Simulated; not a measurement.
# GeSb₂: one change and its effect

System: GeSb₂, multiplicity 5.
Method of run A: UKS PBE-D4/def2-TZVP.

The geometry: PBE-D4/def2-TZVP start. Text and figures count atoms from 1; the logs count them from 0 in places.

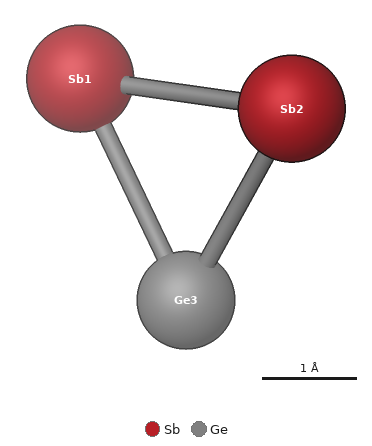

The starting structure (ball-and-stick view, seen at a tilt; atoms are numbered from 1 in the order of the input). Sticks mark near contacts. Bond lengths as drawn: Ge–Sb 2.64 Å and Sb–Sb 2.69 Å.

### Input, run A
```yaml
crystal:
  periodic: [false, false, false]
  atoms:
    - {symbol: Sb, position_ang: [0.507215, -1.391986, 0.435915]}
    - {symbol: Sb, position_ang: [0.711887, 1.290981, 0.459887]}
    - {symbol: Ge, position_ang: [-1.219102, 0.101004, -0.895801]}
basis:
  gaussian: {orbitals: def2-TZVP}
magnetization: {spin_polarized: true, initial_magnetization: 4}
hamiltonian: {xc: pbe, dispersion: d4}
scf: {lower_state_search: "off"}
output: {orbitals: {seedname: orbitals}}
relax: {f_tol: 0.02, max_steps: 100}
```

Command:
```bash
dft run in.yaml --threads 2 --pin off --events-out ev --progress --plain --max-ram 4352MiB
```

Hardware: 2 threads of Arm Neoverse V2, 23 GiB of memory available, shared host.

### Output, shortened to warnings, some set-up lines, iterations and results (run A)
```
[...]
mean field evaluation 1: about -69582.5757 eV, gradient 1.6e1 eV
mean field evaluation 2: about -69580.9853 eV, gradient 2.5e1 eV
mean field evaluation 4: about -69583.3301 eV, gradient 3.9e0 eV
mean field evaluation 8: about -69583.4502 eV, gradient 1.4e-1 eV
mean field evaluation 16: about -69583.4323 eV, gradient 3.9e-4 eV
relax step   1: F+E_penalty+E_count = -69583.59692003 eV  Δ(F+E_penalty+E_count) = +0.000e0 eV  max|allowed force component| = 1.346e0 eV/Å  Δτ_max = 0.0000 Å  (19 SCF iters, …
mean field evaluation 32: about -69583.5164 eV, gradient 5.1e-2 eV
relax step   2: F+E_penalty+E_count = -69583.67902474 eV  Δ(F+E_penalty+E_count) = -8.210e-2 eV  max|allowed force component| = 3.444e-1 eV/Å  Δτ_max = 0.1591 Å  (78 SCF …
relax step   3: F+E_penalty+E_count = -69583.70491147 eV  Δ(F+E_penalty+E_count) = -2.589e-2 eV  max|allowed force component| = 1.238e-1 eV/Å  Δτ_max = 0.0430 Å  (41 SCF …
relax step   4: F+E_penalty+E_count = -69583.70211671 eV  Δ(F+E_penalty+E_count) = +2.795e-3 eV  max|allowed force component| = 1.762e-1 eV/Å  Δτ_max = 0.0375 Å  (23 SCF …
mean field evaluation 64: about -69583.5591 eV, gradient 1.1e0 eV
relax step   5: F+E_penalty+E_count = -69583.70710774 eV  Δ(F+E_penalty+E_count) = -2.196e-3 eV  max|allowed force component| = 4.372e-3 eV/Å  Δτ_max = 0.0172 Å  (25 SCF …
Total energy: -69583.70714145 eV, -2557.1540719174 hartree
Atom 0 at     0.482485    -1.587859     0.427010 Å, force     0.000109     0.004372    -0.000125 eV/Å
Atom 1 at     0.717164     1.488465     0.454497 Å, force    -0.000556    -0.004335    -0.000203 eV/Å
Atom 2 at    -1.199649     0.099392    -0.881507 Å, force     0.000447    -0.000037     0.000329 eV/Å
Dipole moment:     0.127195    -0.010538     0.093463 e Å
Checks for a lower state left out: stability, starts, cluster_reference, orbital_swaps, neighbouring_geometries, increment
```

For run B the input was changed thus:
```diff
-magnetization: {spin_polarized: true, initial_magnetization: 4}
+magnetization: {spin_polarized: true, initial_magnetization: 2}
```

Predict how the results change.

With the same method and basis, run B lies 40.1 kcal/mol lower. The HOMO goes from −3.58 to −4.10 eV. The LUMO goes from −5.05 to −5.21 eV. Where the LUMO lies below the HOMO, the two belong to different spins, or the levels aren't filled from the bottom. The dipole moment goes from 0.76 to 0.44 D. On the same kind of shared host run B took about 0.49 times as long.

### Output, shortened to warnings, some set-up lines, iterations and results (run B)
```
[...]
mean field evaluation 1: about -69584.1128 eV, gradient 1.8e1 eV
mean field evaluation 2: about -69570.4291 eV, gradient 4.6e1 eV
mean field evaluation 4: about -69585.2311 eV, gradient 3.1e0 eV
mean field evaluation 8: about -69585.2722 eV, gradient 3.1e-1 eV
mean field evaluation 16: about -69585.2555 eV, gradient 4.1e-4 eV
relax step   1: F+E_penalty+E_count = -69585.42008064 eV  Δ(F+E_penalty+E_count) = +0.000e0 eV  max|allowed force component| = 6.592e-1 eV/Å  Δτ_max = 0.0000 Å  (21 SCF …
mean field evaluation 32: about -69585.2444 eV, gradient 3.4e-5 eV
relax step   2: F+E_penalty+E_count = -69585.40810035 eV  Δ(F+E_penalty+E_count) = +1.198e-2 eV  max|allowed force component| = 7.838e-1 eV/Å  Δτ_max = 0.0741 Å  (26 SCF …
relax step   3: F+E_penalty+E_count = -69585.44659538 eV  Δ(F+E_penalty+E_count) = -2.651e-2 eV  max|allowed force component| = 6.740e-2 eV/Å  Δτ_max = 0.0328 Å  (25 SCF …
relax step   4: F+E_penalty+E_count = -69585.44689508 eV  Δ(F+E_penalty+E_count) = -2.997e-4 eV  max|allowed force component| = 7.326e-3 eV/Å  Δτ_max = 0.0037 Å  (26 SCF …
Total energy: -69585.44692630 eV, -2557.2180078316 hartree
Atom 0 at     0.516060    -1.418673     0.443630 Å, force     0.002304    -0.007326     0.002027 eV/Å
Atom 1 at     0.724667     1.315877     0.468063 Å, force     0.003386     0.006854     0.002154 eV/Å
Atom 2 at    -1.240727     0.102796    -0.911691 Å, force    -0.005691     0.000471    -0.004182 eV/Å
Dipole moment:    -0.073182     0.006063    -0.053774 e Å
Checks for a lower state left out: stability, starts, cluster_reference, orbital_swaps, neighbouring_geometries, increment
```

### The two runs side by side

| quantity | run A | run B |
| --- | --- | --- |
| outcome | converged | converged |
| total energy (hartree) | −2557.154072 | −2557.218008 |
| HOMO (eV) | −3.58 | −4.10 |
| LUMO (eV) | −5.05 | −5.21 |
| dipole moment (D) | 0.76 | 0.44 |
| ⟨S²⟩ | 6.011 | 2.019 |
| largest force (eV/Å) | 0.004 | 0.008 |
| basis functions | 148 | 148 |
| wall time (shared host) | 21 s | 10 s |
